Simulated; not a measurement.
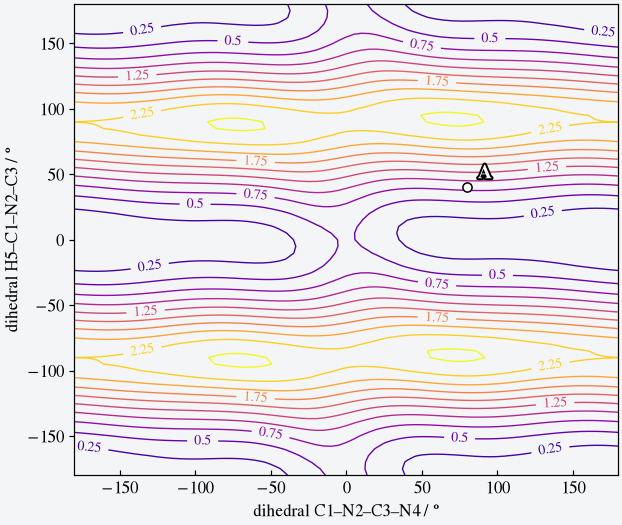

C₂H₄N₂, SMILES C=NC=N. First axis: dihedral C1–N2–C3–N4. Second axis: dihedral H5–C1–N2–C3. Nothing is relaxed (all other coordinates rigid). Grid: 18 × 18 points; 164 points were computed and 160 follow by symmetry. Points are written as (first, second). Energies are in eV, from the lowest grid point. The dihedral twists a double bond; near 90° a spin-restricted reference is unreliable. Computed with an electronic-structure code, RHF/def2-TZVP.

In the figure: contour lines labelled in eV (none above 2.5), the point A. Between grid points the surface is interpolated.

Q: Which way does the force act at A, and how strong is it?

A: A, at (80°, 40°), is not a stationary point. The computed force is 0.001 eV for each degree towards smaller values of dihedral C1–N2–C3–N4 and 0.034 eV for each degree towards smaller values of dihedral H5–C1–N2–C3.

Cost: the run behind this (8 atoms in its input) took 12 min on one thread of Arm Neoverse N1. Launch command: `dft run input.yaml --threads 1 --pin off --max-ram 2560MiB --backend cpu --events-out ev --progress --plain --runs-dir out`. The host was shared, and the program was a development build.
